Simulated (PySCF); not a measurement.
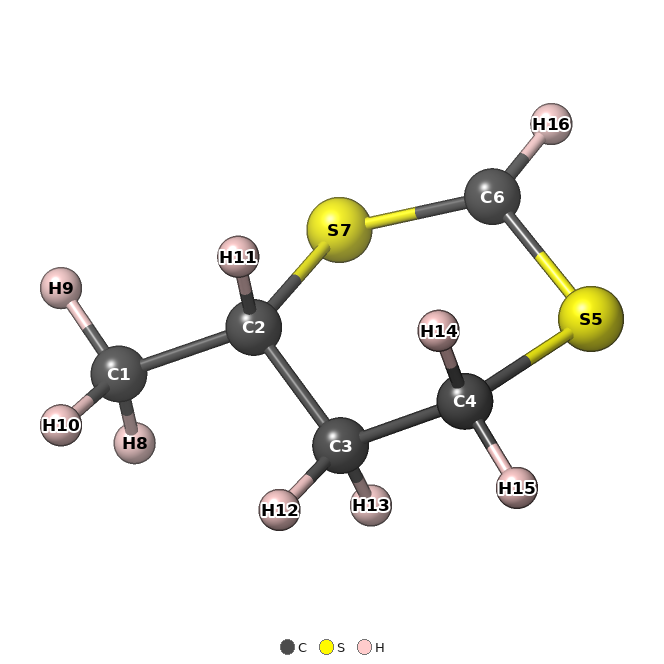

Charge 0, doublet. The computed structure is the end point of a GFN2-xTB optimisation. No frequency run is at hand to confirm it as a minimum. Method: UKS B3LYP, pcH-1 on C H S, non-relativistic (PySCF 2.14.0). Fermi-contact and spin-dipolar terms alone, no spin-orbit part.

Question. Which nucleus has the largest dipolar (anisotropic) hyperfine coupling?

Answer. 13C at C6: principal values −60.8, −58.6, 119.4 MHz.

List the isotropic and dipolar parts for the nuclei with the largest dipolar parts, one of each equivalent set.

| atom | isotope | a_iso (MHz) | dipolar part (MHz) |
| --- | --- | --- | --- |
| C6 | 13C | 187.9 | −60.8, −58.6, 119.4 |
| S5 | 33S | 1.4 | −19.7, −16.1, 35.8 |
| S7 | 33S | 1.2 | −19.5, −15.9, 35.4 |
| H16 | 1H | −44.4 | −27.2, −4.1, 31.3 |
| H11 | 1H | 4.9 | −3.0, −1.7, 4.6 |
| H14 | 1H | 8.4 | −2.7, −1.7, 4.4 |
| H15 | 1H | −2.4 | −2.4, −1.6, 4.0 |
| C2 | 13C | 17.0 | −2.4, −1.5, 4.0 |

The PySCF run behind this (16 atoms in its input) took 57 s on one thread of Intel Xeon 6975P-C, with a peak memory of 0.96 GiB. The host was shared, so the time is rough.
